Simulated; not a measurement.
# A field across six layers of 1T-CaBr₂

Six layers of 1T-CaBr₂ in a weak electric field along the normal (PBE-D3(BJ) in the unnamed code), with the atoms held in place. The curve is the change of the local field over that of the applied one, averaged over planes and then over 2.8 Å along z; ticks mark the 18 atomic layers.

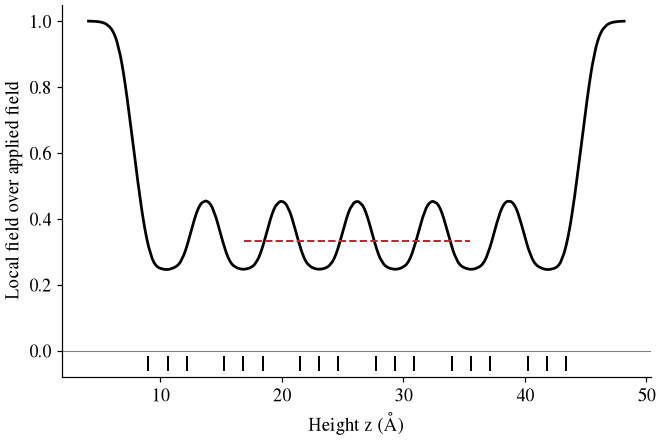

At the edges of the plot the field comes close to the applied one. In the middle it averages 0.33 of the applied field (dashed), whose inverse, about 3.0, is a rough figure for the permittivity of the interior across the layers, from the electrons alone since the atoms are held. It isn't uniform: in the inner half of that range it swings between 0.25 and 0.45, weakest within the layers, where the electrons are, and strongest in the gaps between them. Whether such a sheet can be made isn't tested here.

Values given without a source come from calculations.

Measured cost of this study's runs, whether or not they are used above (unnamed code, PBE-D3(BJ), CaBr2, 18 atoms, k-mesh 12×12×1, cutoff 420 eV), all on 4 threads of Arm Neoverse V1, shared host:

| run | runs | wall time |
| --- | --- | --- |
| SCF, bands and DOS | 1 | 2.6 min |
| SCF and bands | 4 | 2.7 to 2.8 min each |
